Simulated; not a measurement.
**Geometry relaxation of InH$_{2}$OF (charge −1) (part 1 of 2)**

InH$_{2}$OF, charge −1, multiplicity 2, computed with B3LYP/def2-SVP, UKS, core potentials def2-SVP.

The geometry comes from this level: PBE0-D4/def2-TZVP. Figures and captions count atoms from 1; the log counts them from 0 in places.

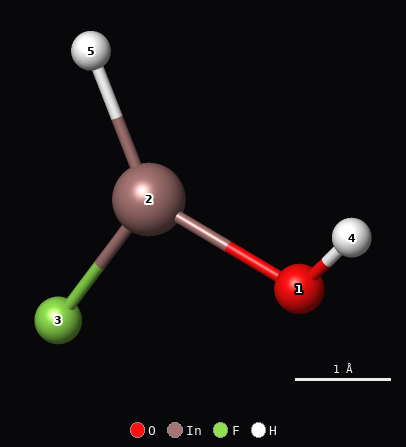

*The input geometry (ball-and-stick view, seen at a tilt; atoms are numbered from 1 in the order of the input). Sticks mark near contacts.*

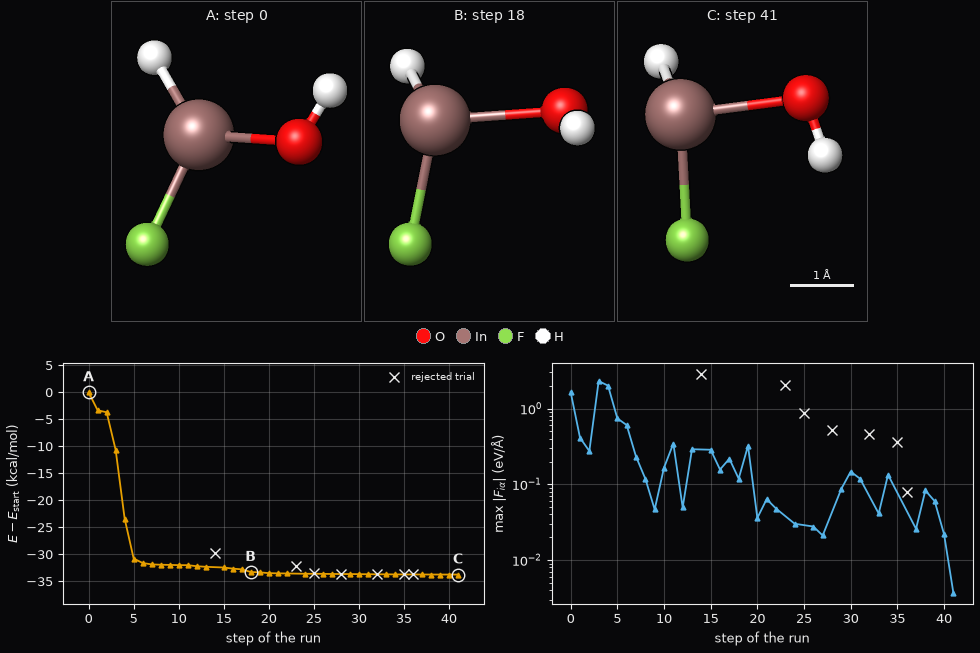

*Frames of the relaxation (ball-and-stick view, seen at a tilt) above the curves, on which the letters mark them (the first geometry is step 0 here and step 1 in the log).*

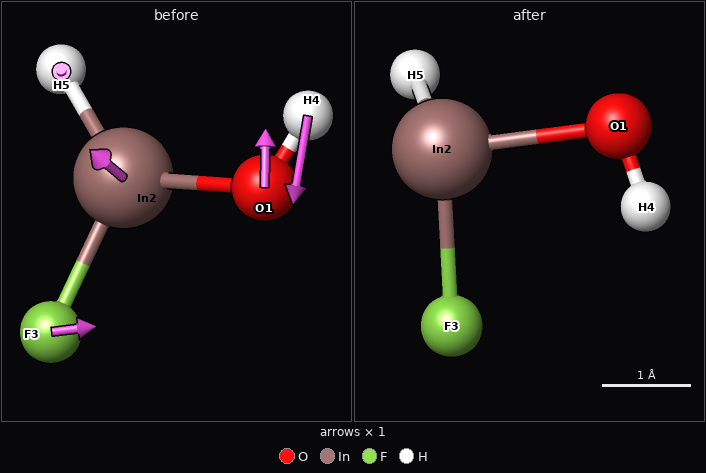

*Before (left) and after (right) the relaxation, at one scale (ball-and-stick view, seen at a tilt). The pink arrows give the displacements, at true length.*

H4 moves most after the best rigid fit: 1.06 Å. Largest moves by element: H 1.06 Å, O 0.71 Å, In 0.68 Å, F 0.55 Å. Among the contacts that change: In2–H5 1.691 → 1.845 Å, O1–In2 1.966 → 2.107 Å, In2–F3 1.944 → 2.056 Å, O1–H4 0.960 → 0.970 Å. Among the angles that change: O1–In2–H5 133.9° → 109.8°, F3–In2–H5 119.7° → 107.1°, In2–O1–H4 113.6° → 101.8°. The energy falls by 33.7 kcal/mol in 41 geometry steps. Largest force component: 1.7 eV/Å at the start, 0.0037 eV/Å at the end. The line search rejected the trial steps at points 14, 23, 25, 28, 32, 35, 36 (counted from 0) and went back. (Atoms are counted from 1 in the order of the input.)

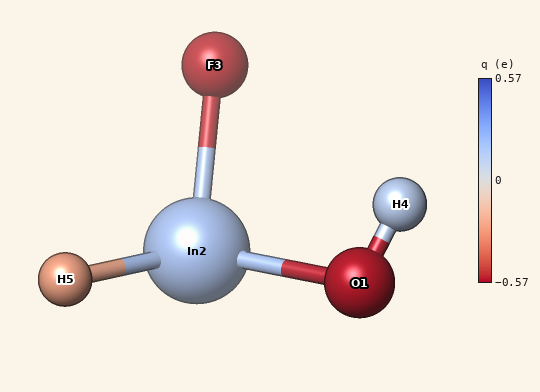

*Mulliken charges, as the colour of each atom (ball-and-stick view, seen at a tilt; atoms are numbered from 1 in the order of the input).*

By element: O −0.55, In +0.20, F −0.53 and H −0.24 to +0.12 e.

These pictures come from the run below.

### Input file
```yaml
crystal:
  periodic: [false, false, false]
  atoms:
    - {symbol: O, position_ang: [-1.279500, -0.345900, -0.577400]}
    - {symbol: In, position_ang: [0.480100, 0.042500, 0.210000]}
    - {symbol: F, position_ang: [1.185900, -1.654700, 0.841500]}
    - {symbol: H, position_ang: [-1.725200, 0.429800, -0.925700]}
    - {symbol: H, position_ang: [1.388500, 1.454700, 0.410200]}
basis:
  gaussian: {orbitals: def2-SVP}
relax: {}
total_charge: -1
magnetization: {spin_polarized: true, initial_magnetization: 1}
hamiltonian: {xc: {name: B3LYP}}
```

Launch command:
```bash
dft run run.yaml --threads 1 --pin off --max-ram 3480MiB --events-out events.jsonl --progress --plain --runs-dir runs
```

### The program's output
```
The last accepted step is kept in runs//last_step.txt (removed where the run ends without a failure and the disk answers)
Functional definition: B3LYP
  name "B3LYP"
  parameter a0 = 0.2
  parameter ax = 0.72
  parameter ac = 0.81
  exchange = (1 - a0 - ax)*slater_x + ax*b88_x + a0*exact_x
  correlation = (1 - ac)*vwn_rpa_c + ac*lyp_c
754 factors; integrals over basis functions are off by at most 3.3e-4 eV
mean field evaluation 1: about -9966.2527 eV, gradient 1.9e1 eV
mean field evaluation 2: about -9960.2644 eV, gradient 4.4e1 eV
mean field evaluation 4: about -9967.9546 eV, gradient 2.1e0 eV
mean field evaluation 8: about -9967.9962 eV, gradient 7.0e-2 eV
mean field evaluation 16: about -9967.9962 eV, gradient 5.8e-4 eV
mean field evaluation 32: about -9967.9962 eV, gradient 3.7e-5 eV
mean field evaluation 64: about -9968.2109 eV, gradient 1.4e0 eV
mean field -9968.22984767 eV, -366.3256901929 hartree, gradient 3.1e-6 eV, S^2 0.752368; 8 other end points of the search recorded, 0 dependent functions left out
the calculation of the forces begins
reference -9968.23008250 eV, -366.3256988229 hartree; 21, 20 occupied and 43, 44 virtual orbitals, 754 factors
relax step   1: F+E_penalty+E_count = -9968.22984767 eV  Δ(F+E_penalty+E_count) = +0.000e0 eV  max|allowed force component| = 1.652e0 eV/Å  Δτ_max = 0.0000 Å  (220 SCF iters, accepted)
these checks for a lower state are left out or cut short: starts, cluster_reference, orbital_swaps, neighbouring_geometries, increment
754 factors; integrals over basis functions are off by at most 3.4e-4 eV
mean field -9968.37398081 eV, -366.3309869883 hartree, gradient 1.4e-5 eV, S^2 0.752647; 1 other end points of the search recorded, 0 dependent functions left out
[... from here on the field's lines of each further geometry are left out, up to the last ...]
relax step   2: F+E_penalty+E_count = -9968.37398081 eV  Δ(F+E_penalty+E_count) = -1.441e-1 eV  max|allowed force component| = 4.120e-1 eV/Å  Δτ_max = 0.0583 Å  (84 SCF iters, accepted)
relax step   3: F+E_penalty+E_count = -9968.38988261 eV  Δ(F+E_penalty+E_count) = -1.590e-2 eV  max|allowed force component| = 2.749e-1 eV/Å  Δτ_max = 0.0451 Å  (88 SCF iters, accepted)
relax step   4: F+E_penalty+E_count = -9968.69190155 eV  Δ(F+E_penalty+E_count) = -3.020e-1 eV  max|allowed force component| = 2.310e0 eV/Å  Δτ_max = 0.1190 Å  (48 SCF iters, accepted)
relax step   5: F+E_penalty+E_count = -9969.24489827 eV  Δ(F+E_penalty+E_count) = -5.530e-1 eV  max|allowed force component| = 2.010e0 eV/Å  Δτ_max = 0.1984 Å  (33 SCF iters, accepted)
relax step   6: F+E_penalty+E_count = -9969.56437217 eV  Δ(F+E_penalty+E_count) = -3.195e-1 eV  max|allowed force component| = 7.435e-1 eV/Å  Δτ_max = 0.1951 Å  (33 SCF iters, accepted)
relax step   7: F+E_penalty+E_count = -9969.60027544 eV  Δ(F+E_penalty+E_count) = -3.590e-2 eV  max|allowed force component| = 6.057e-1 eV/Å  Δτ_max = 0.0844 Å  (31 SCF iters, accepted)
relax step   8: F+E_penalty+E_count = -9969.61137550 eV  Δ(F+E_penalty+E_count) = -1.110e-2 eV  max|allowed force component| = 2.325e-1 eV/Å  Δτ_max = 0.0370 Å  (31 SCF iters, accepted)
relax step   9: F+E_penalty+E_count = -9969.61417692 eV  Δ(F+E_penalty+E_count) = -2.801e-3 eV  max|allowed force component| = 1.186e-1 eV/Å  Δτ_max = 0.0125 Å  (32 SCF iters, accepted)
relax step  10: F+E_penalty+E_count = -9969.61545976 eV  Δ(F+E_penalty+E_count) = -1.283e-3 eV  max|allowed force component| = 4.659e-2 eV/Å  Δτ_max = 0.0211 Å  (31 SCF iters, accepted)
relax step  11: F+E_penalty+E_count = -9969.61719293 eV  Δ(F+E_penalty+E_count) = -1.733e-3 eV  max|allowed force component| = 1.658e-1 eV/Å  Δτ_max = 0.0578 Å  (31 SCF iters, accepted)
relax step  12: F+E_penalty+E_count = -9969.61752671 eV  Δ(F+E_penalty+E_count) = -3.338e-4 eV  max|allowed force component| = 3.454e-1 eV/Å  Δτ_max = 0.0592 Å  (30 SCF iters, accepted)
relax step  13: F+E_penalty+E_count = -9969.62595795 eV  Δ(F+E_penalty+E_count) = -8.431e-3 eV  max|allowed force component| = 4.946e-2 eV/Å  Δτ_max = 0.1443 Å  (31 SCF iters, accepted)
relax step  14: F+E_penalty+E_count = -9969.63076930 eV  Δ(F+E_penalty+E_count) = -4.811e-3 eV  max|allowed force component| = 2.907e-1 eV/Å  Δτ_max = 0.1107 Å  (31 SCF iters, accepted)
relax step  15: F+E_penalty+E_count = -9969.51957927 eV  Δ(F+E_penalty+E_count) = +1.112e-1 eV  max|allowed force component| = 2.853e0 eV/Å  Δτ_max = 0.1960 Å  (37 SCF iters, rejected (line search))
relax step  16: F+E_penalty+E_count = -9969.63623594 eV  Δ(F+E_penalty+E_count) = -5.467e-3 eV  max|allowed force component| = 2.862e-1 eV/Å  Δτ_max = 0.0979 Å  (32 SCF iters, accepted)
relax step  17: F+E_penalty+E_count = -9969.64534421 eV  Δ(F+E_penalty+E_count) = -9.108e-3 eV  max|allowed force component| = 1.568e-1 eV/Å  Δτ_max = 0.1000 Å  (32 SCF iters, accepted)
relax step  18: F+E_penalty+E_count = -9969.65106770 eV  Δ(F+E_penalty+E_count) = -5.723e-3 eV  max|allowed force component| = 2.177e-1 eV/Å  Δτ_max = 0.1500 Å  (32 SCF iters, accepted)
relax step  19: F+E_penalty+E_count = -9969.67241645 eV  Δ(F+E_penalty+E_count) = -2.135e-2 eV  max|allowed force component| = 1.189e-1 eV/Å  Δτ_max = 0.1417 Å  (32 SCF iters, accepted)
relax step  20: F+E_penalty+E_count = -9969.67524583 eV  Δ(F+E_penalty+E_count) = -2.829e-3 eV  max|allowed force component| = 3.227e-1 eV/Å  Δτ_max = 0.0657 Å  (30 SCF iters, accepted)
relax step  21: F+E_penalty+E_count = -9969.68142273 eV  Δ(F+E_penalty+E_count) = -6.177e-3 eV  max|allowed force component| = 3.601e-2 eV/Å  Δτ_max = 0.0739 Å  (30 SCF iters, accepted)
relax step  22: F+E_penalty+E_count = -9969.68318990 eV  Δ(F+E_penalty+E_count) = -1.767e-3 eV  max|allowed force component| = 6.374e-2 eV/Å  Δτ_max = 0.0460 Å  (31 SCF iters, accepted)
relax step  23: F+E_penalty+E_count = -9969.68411999 eV  Δ(F+E_penalty+E_count) = -9.301e-4 eV  max|allowed force component| = 4.789e-2 eV/Å  Δτ_max = 0.0221 Å  (32 SCF iters, accepted)
relax step  24: F+E_penalty+E_count = -9969.62440389 eV  Δ(F+E_penalty+E_count) = +5.972e-2 eV  max|allowed force component| = 2.049e0 eV/Å  Δτ_max = 0.1950 Å  (33 SCF iters, rejected (line search))
relax step  25: F+E_penalty+E_count = -9969.68664891 eV  Δ(F+E_penalty+E_count) = -2.529e-3 eV  max|allowed force component| = 3.016e-2 eV/Å  Δτ_max = 0.0975 Å  (31 SCF iters, accepted)
relax step  26: F+E_penalty+E_count = -9969.67870509 eV  Δ(F+E_penalty+E_count) = +7.944e-3 eV  max|allowed force component| = 8.686e-1 eV/Å  Δτ_max = 0.0954 Å  (31 SCF iters, rejected (line search))
relax step  27: F+E_penalty+E_count = -9969.68719353 eV  Δ(F+E_penalty+E_count) = -5.446e-4 eV  max|allowed force component| = 2.772e-2 eV/Å  Δτ_max = 0.0306 Å  (33 SCF iters, accepted)
relax step  28: F+E_penalty+E_count = -9969.68832714 eV  Δ(F+E_penalty+E_count) = -1.134e-3 eV  max|allowed force component| = 2.111e-2 eV/Å  Δτ_max = 0.0500 Å  (31 SCF iters, accepted)
relax step  29: F+E_penalty+E_count = -9969.68641001 eV  Δ(F+E_penalty+E_count) = +1.917e-3 eV  max|allowed force component| = 5.198e-1 eV/Å  Δτ_max = 0.0731 Å  (30 SCF iters, rejected (line search))
relax step  30: F+E_penalty+E_count = -9969.68894325 eV  Δ(F+E_penalty+E_count) = -6.161e-4 eV  max|allowed force component| = 8.731e-2 eV/Å  Δτ_max = 0.0329 Å  (31 SCF iters, accepted)
relax step  31: F+E_penalty+E_count = -9969.68954976 eV  Δ(F+E_penalty+E_count) = -6.065e-4 eV  max|allowed force component| = 1.472e-1 eV/Å  Δτ_max = 0.0375 Å  (31 SCF iters, accepted)
relax step  32: F+E_penalty+E_count = -9969.69039799 eV  Δ(F+E_penalty+E_count) = -8.482e-4 eV  max|allowed force component| = 1.187e-1 eV/Å  Δτ_max = 0.0310 Å  (32 SCF iters, accepted)
relax step  33: F+E_penalty+E_count = -9969.68982999 eV  Δ(F+E_penalty+E_count) = +5.680e-4 eV  max|allowed force component| = 4.569e-1 eV/Å  Δτ_max = 0.0826 Å  (30 SCF iters, rejected (line search))
relax step  34: F+E_penalty+E_count = -9969.69099146 eV  Δ(F+E_penalty+E_count) = -5.935e-4 eV  max|allowed force component| = 4.121e-2 eV/Å  Δτ_max = 0.0296 Å  (30 SCF iters, accepted)
relax step  35: F+E_penalty+E_count = -9969.69176374 eV  Δ(F+E_penalty+E_count) = -7.723e-4 eV  max|allowed force component| = 1.336e-1 eV/Å  Δτ_max = 0.0413 Å  (31 SCF iters, accepted)
relax step  36: F+E_penalty+E_count = -9969.69069450 eV  Δ(F+E_penalty+E_count) = +1.069e-3 eV  max|allowed force component| = 3.673e-1 eV/Å  Δτ_max = 0.0529 Å  (30 SCF iters, rejected (line search))
relax step  37: F+E_penalty+E_count = -9969.69151381 eV  Δ(F+E_penalty+E_count) = +2.499e-4 eV  max|allowed force component| = 8.026e-2 eV/Å  Δτ_max = 0.0264 Å  (31 SCF iters, rejected (line search))
relax step  38: F+E_penalty+E_count = -9969.69237419 eV  Δ(F+E_penalty+E_count) = -6.105e-4 eV  max|allowed force component| = 2.583e-2 eV/Å  Δτ_max = 0.0129 Å  (32 SCF iters, accepted)
relax step  39: F+E_penalty+E_count = -9969.69272975 eV  Δ(F+E_penalty+E_count) = -3.556e-4 eV  max|allowed force component| = 8.294e-2 eV/Å  Δτ_max = 0.0309 Å  (32 SCF iters, accepted)
relax step  40: F+E_penalty+E_count = -9969.69286728 eV  Δ(F+E_penalty+E_count) = -1.375e-4 eV  max|allowed force component| = 5.985e-2 eV/Å  Δτ_max = 0.0159 Å  (31 SCF iters, accepted)
relax step  41: F+E_penalty+E_count = -9969.69294379 eV  Δ(F+E_penalty+E_count) = -7.651e-5 eV  max|allowed force component| = 2.202e-2 eV/Å  Δτ_max = 0.0070 Å  (27 SCF iters, accepted)
the calculation of the forces begins
reference -9969.69320463 eV, -366.3794675693 hartree; 21, 20 occupied and 43, 44 virtual orbitals, 754 factors
relax step  42: F+E_penalty+E_count = -9969.69296559 eV  Δ(F+E_penalty+E_count) = -2.180e-5 eV  max|allowed force component| = 3.698e-3 eV/Å  Δτ_max = 0.0054 Å  (26 SCF iters, accepted)
754 factors; integrals over basis functions are off by at most 3.8e-4 eV
mean field evaluation 384: about -9969.4750 eV, gradient 5.7e0 eV
mean field -9969.69296559 eV, -366.3794587849 hartree, gradient 1.0e-5 eV, S^2 0.753659; 1 other end points of the search recorded, 0 dependent functions left out
the calculation of the forces begins
reference -9969.69320463 eV, -366.3794675693 hartree; 21, 20 occupied and 43, 44 virtual orbitals, 754 factors
Total energy: -9969.69320463 eV, -366.3794675693 hartree
Atom 0 at    -1.262208     0.395814    -0.699517 Å, force     0.000087    -0.000125    -0.001620 eV/Å
Atom 1 at     0.807125     0.224309    -0.341854 Å, force     0.001310     0.000643     0.003698 eV/Å
Atom 2 at     0.757304    -1.627761     0.548497 Å, force    -0.000237    -0.000799    -0.001671 eV/Å
Atom 3 at    -1.572779    -0.500979    -0.500515 Å, force    -0.001862    -0.000766     0.000783 eV/Å
Atom 4 at     1.320359     1.435018     0.951990 Å, force     0.000701     0.001046    -0.001189 eV/Å
Dipole moment:     0.156115     0.013743    -0.197927 e Å
```

### Trajectory as extended XYZ (Å, eV, eV/Å), 42 frames, from step=1 to step=42
```
5
Properties=species:S:1:pos:R:3:forces:R:3 step=1 energy=-9968.22985
O    -1.2795   -0.3459   -0.5774   -1.6518  -0.7123  -0.6795
In    0.4801    0.0425    0.2100    0.9251   1.5646   0.1809
F     1.1859   -1.6547    0.8415    0.5423  -1.3813   0.4987
H    -1.7252    0.4298   -0.9257    0.0131   0.2540  -0.0369
H     1.3885    1.4547    0.4102    0.1713   0.2750   0.0368
5
Properties=species:S:1:pos:R:3:forces:R:3 step=2 energy=-9968.37398
O    -1.3303   -0.3607   -0.5994   -0.3522  -0.3199  -0.1097
In    0.4983    0.0559    0.2162    0.2518   0.4120   0.0317
F     1.2108   -1.7033    0.8619    0.0758  -0.1923   0.0749
H    -1.7509    0.4370   -0.9394    0.0935   0.1862   0.0134
H     1.4218    1.4975    0.4192   -0.0688  -0.0860  -0.0103
5
Properties=species:S:1:pos:R:3:forces:R:3 step=3 energy=-9968.38988
O    -1.3523   -0.3774   -0.6052   -0.1360   0.0511   0.0522
In    0.4991    0.0547    0.2105    0.1819  -0.0914  -0.2749
F     1.2199   -1.7136    0.8698   -0.0412   0.0612   0.0681
H    -1.7153    0.4614   -0.9263    0.0636  -0.0411   0.0300
H     1.3983    1.5013    0.4098   -0.0683   0.0202   0.1246
5
Properties=species:S:1:pos:R:3:forces:R:3 step=4 energy=-9968.69190
O    -1.4270   -0.4098   -0.5836   -0.3058   1.7570   0.3127
In    0.5427    0.0301    0.1062    0.2495  -2.0053  -2.3105
F     1.2391   -1.7333    0.9127   -0.2116   0.4083   0.4934
H    -1.6185    0.5259   -0.9010    0.0331  -1.4230   0.2748
H     1.3135    1.5134    0.4242    0.2349   1.2630   1.2295
5
Properties=species:S:1:pos:R:3:forces:R:3 step=5 energy=-9969.24490
O    -1.4664   -0.3935   -0.5320    0.2279   2.0097  -0.1244
In    0.6103   -0.0320   -0.0697    0.2073  -1.3268  -1.1000
F     1.2372   -1.7249    0.9654   -0.2369   0.5807   0.0649
H    -1.5998    0.5393   -0.9026   -0.0847  -1.6501   0.4904
H     1.2685    1.5376    0.4974   -0.1136   0.3865   0.6691
5
Properties=species:S:1:pos:R:3:forces:R:3 step=6 energy=-9969.56437
O    -1.4195   -0.3194   -0.4675   -0.0193   0.7435  -0.1877
In    0.6857   -0.1188   -0.2273    0.1761  -0.0433  -0.0888
F     1.2216   -1.6845    1.0050   -0.1456   0.2839  -0.0812
H    -1.6676    0.5196   -0.9227    0.1794  -0.6835   0.3444
H     1.2296    1.5295    0.5711   -0.1906  -0.3006   0.0133
5
Properties=species:S:1:pos:R:3:forces:R:3 step=7 energy=-9969.60028
O    -1.3938   -0.3046   -0.4515   -0.0522   0.6057  -0.2725
In    0.7160   -0.1443   -0.2974    0.0452   0.0687   0.2067
F     1.2080   -1.6404    1.0237   -0.0669   0.1301  -0.1200
H    -1.6436    0.5381   -0.8930    0.1383  -0.5956   0.2914
H     1.1633    1.4776    0.5768   -0.0644  -0.2088  -0.1056
```

Time and hardware: the run behind this (5 atoms in its input) took 2.4 min on one thread of Arm Neoverse V2. The host was shared, and the program was a development build.
